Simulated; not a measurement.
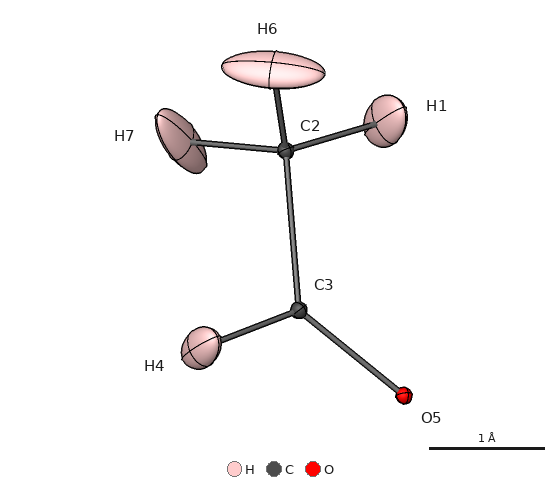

Displacement ellipsoids at the 50 % level, from the internal vibrations of the free molecule (harmonic, no overall translation or rotation; no half-axis is drawn under 0.075 Å). Vibrations computed with RKS PBE0-D4/def2-TZVP. Temperature: 298 K.

Question: Which atom has the largest mean-square displacement?

Answer: H6, H7, with U_eq = 0.0361 Å².

Question: Does H7 move more along its bond or across it?

Answer: Across it: the root-mean-square amplitude is 0.074 Å along the bond and up to 0.297 Å across, since bending and torsion are softer than stretching.

Give the displacement parameters, one line for each set of equivalent atoms.

| atom | U_eq (Å²) | rms amplitudes (Å) |
| --- | --- | --- |
| H1 | 0.0242 | 0.072, 0.137, 0.221 |
| C2 | 0.00065 | 0.019, 0.020, 0.035 |
| C3 | 0.0017 | 0.025, 0.035, 0.056 |
| H4 | 0.0179 | 0.080, 0.110, 0.188 |
| O5 | 0.00093 | 0.016, 0.030, 0.040 |
| H6, H7 | 0.0360 | 0.074, 0.122, 0.296 |

Time and hardware: the PBE0-D4/def2-TZVP vibrational analysis behind this (7 atoms in its input) took 17 s of wall time on 4 threads (processor not recorded). The program was a development build.
